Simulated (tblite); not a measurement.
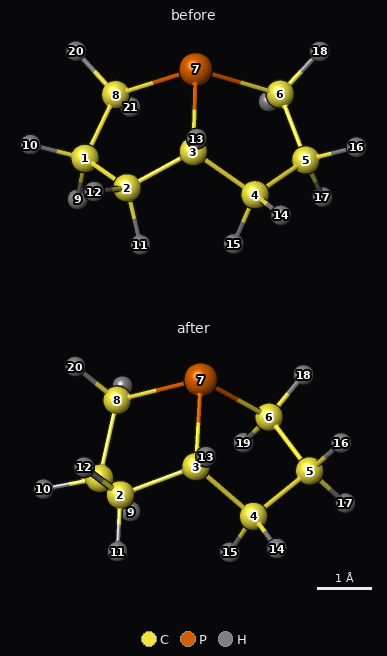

The structure of C7H13P before (top) and after (bottom) a relaxation, at one scale.

The picture is a ball-and-stick view, seen from a free direction.

Theory: tblite 0.8.0, GFN2-xTB geometry optimisation, gas phase. 

What changed between the two?

Answer. H9 moves most after the best rigid fit: 1.00 Å. Largest moves by element: H 1.00 Å, C 0.38 Å, P 0.18 Å. Among the contacts that change: C4–C5 1.442 → 1.524 Å, C1–C2 1.446 → 1.525 Å, C2–C3 1.456 → 1.530 Å, C3–C4 1.479 → 1.537 Å. Bond angles that change, for instance: C6–P7–C8 112.3° → 101.1°, C1–C2–C3 117.0° → 107.0°, C4–C5–C6 115.3° → 106.2°. Among other motions, torsion angles change about C1–C2 by about 50°, C1–C8 by about 45°, C5–C6 by about 40°. Over 103 geometry steps the energy falls by 34.5 kcal/mol. Cost: 1.3 s on 1 thread of Arm Neoverse N1, with other jobs on the host.
